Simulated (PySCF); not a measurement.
Run report: C3H12AlN, NMR shielding calculation

C3H12AlN, computed with GIAO BHandHLYP/pcSseg-1 NMR shielding, non-relativistic, gas phase (PySCF 2.14.0).

The geometry comes from this level: GFN2-xTB. It belongs to a series of runs on one base structure; here: BHandHLYP/pcSseg-1; aux def2-qzvpp-jkfit; conv 1e-06. Figures and captions count atoms from 1; the log counts them from 0 in places.

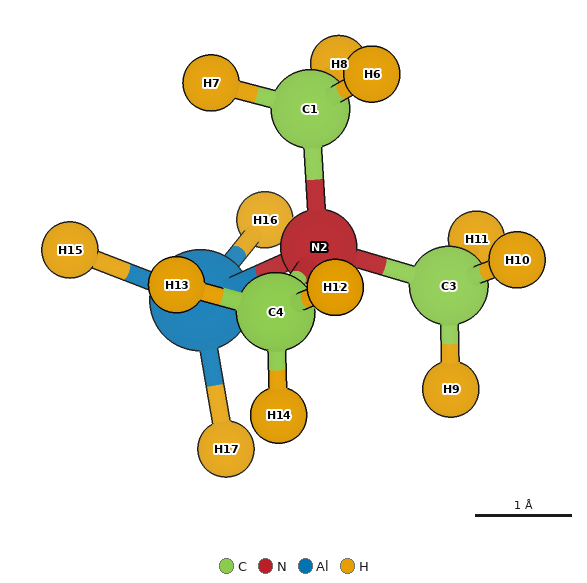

Figure 1. The input geometry (ball-and-stick view, seen at a tilt; atoms are numbered from 1 in the order of the input). Sticks mark near contacts. Bond lengths as drawn: Al–H 1.57 Å, Al–N 2.05 Å, C–H 1.09 to 1.10 Å and C–N 1.45 Å.

**Key numbers**

| quantity | value |
| --- | --- |
| outcome | converged |
| total energy | −418.566569 hartree |
| HOMO | −8.63 eV |
| LUMO | 1.34 eV |
| dipole moment | 5.04 D |
| isotropic shielding, C | 140.1 ppm |
| isotropic shielding, N | 233.5 ppm |
| isotropic shielding, Al | 413.5 ppm |
| isotropic shielding, H | 28.1 to 29.9 ppm |
| hardware | 1 CPU thread, shared host |
| wall time | 16 s |
| peak memory | 0.75 GiB |

**Notes**

Settings chosen away from the usual ones: BHandHLYP/pcSseg-1; aux def2-qzvpp-jkfit; conv 1e-06.

**The input**
```
{"job": {"kind": "nmr", "xc": "BHandHLYP", "basis": "pcSseg-1", "pop": true, "scf": {"aux": "def2-qzvpp-jkfit", "conv": 1e-06}}, "charge": 0, "multiplicity": 1}
C     -0.503277    -0.823511     1.154382
N     -0.135839    -0.057176    -0.023743
C     -0.077344    -0.913546    -1.195684
C     -1.066712     1.037770    -0.234885
Al     1.726036     0.735994     0.286915
H     -1.494418    -1.277797     1.053406
H     -0.491976    -0.164097     2.021896
H      0.240259    -1.604168     1.313112
H      0.247885    -0.320572    -2.050216
H     -1.047720    -1.370629    -1.415901
H      0.662222    -1.695300    -1.024555
H     -2.086823     0.679122    -0.406717
H     -1.052561     1.687036     0.640086
H     -0.736980     1.620753    -1.094431
H      1.401362     1.595596     1.564410
H      2.520147    -0.607695     0.486520
H      1.888741     1.490251    -1.084504
```

The first line tells a small driver script what to run in PySCF; the rest is the geometry in Å.

Launched with:
```bash
OMP_NUM_THREADS=1 python <driver script> task.json out
```

**What the program printed**
```
final grid: 120976 points
cycle   1  E = -418.5432419717  dE =  3.300e-01  |g| = 2.616e-01  |ddm| = 3.236e+00
cycle   2  E = -418.5632004808  dE = -1.996e-02  |g| = 1.290e-01  |ddm| = 4.343e-01
cycle   3  E = -418.5657022250  dE = -2.502e-03  |g| = 6.490e-02  |ddm| = 1.126e-01
cycle   4  E = -418.5665336541  dE = -8.314e-04  |g| = 1.233e-02  |ddm| = 5.028e-02
cycle   5  E = -418.5665686023  dE = -3.495e-05  |g| = 1.282e-03  |ddm| = 1.325e-02
cycle   6  E = -418.5665690144  dE = -4.121e-07  |g| = 2.714e-04  |ddm| = 1.689e-03
converged SCF energy = -418.5665690144

GIAO shielding tensors (ppm)
atom      isotropic    diamagn.    paramagn.     s11        s22        s33       span
  0 C      140.072     247.302    -107.230    117.407    118.019    184.789     67.382
  1 N      233.499     321.029     -87.530    210.970    244.684    244.842     33.873
  2 C      140.065     247.288    -107.222    117.423    118.002    184.771     67.348
  3 C      140.087     247.285    -107.198    117.410    118.032    184.819     67.409
  4 Al     413.519     795.613    -382.094    400.420    400.474    439.661     39.241
  5 H       29.914      30.785      -0.871     26.338     27.252     36.153      9.815
  6 H       29.042      30.910      -1.869     24.821     27.022     35.282     10.461
  7 H       29.040      30.913      -1.873     24.816     27.024     35.279     10.463
  8 H       29.041      30.902      -1.860     24.819     27.017     35.288     10.469
  9 H       29.913      30.780      -0.867     26.339     27.253     36.147      9.808
 10 H       29.048      30.906      -1.858     24.826     27.021     35.296     10.470
 11 H       29.917      30.785      -0.868     26.342     27.255     36.154      9.812
 12 H       29.045      30.908      -1.863     24.820     27.025     35.290     10.470
 13 H       29.046      30.906      -1.860     24.827     27.017     35.293     10.466
 14 H       28.138      31.438      -3.300     24.789     27.159     32.465      7.676
 15 H       28.138      31.436      -3.298     24.788     27.157     32.469      7.680
 16 H       28.137      31.435      -3.298     24.787     27.154     32.470      7.683
```

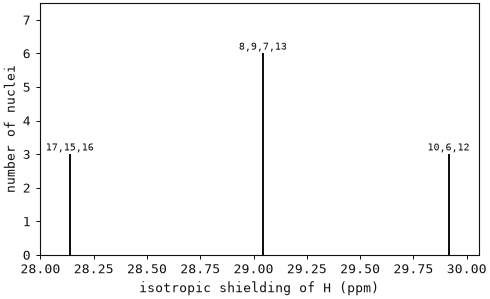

Figure 2. Isotropic shieldings of the hydrogen nuclei in this fixed geometry, labelled by atom number; shielding grows to the right, so chemical shift grows to the left. The least shielded is H17 (28.1 ppm), the most shielded H12 (29.9 ppm).

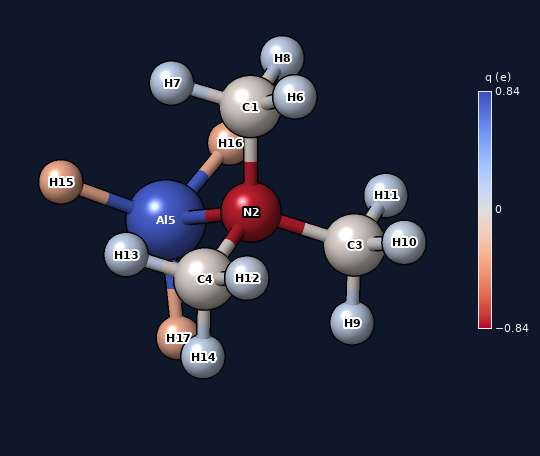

Figure 3. Mulliken charges, as the colour of each atom (ball-and-stick view, seen at a tilt; atoms are numbered from 1 in the order of the input). By element: C −0.03, N −0.80, Al +0.76 and H −0.32 to +0.13 e.

Hardware: one thread of Arm Neoverse V1. The machine was shared with other jobs.
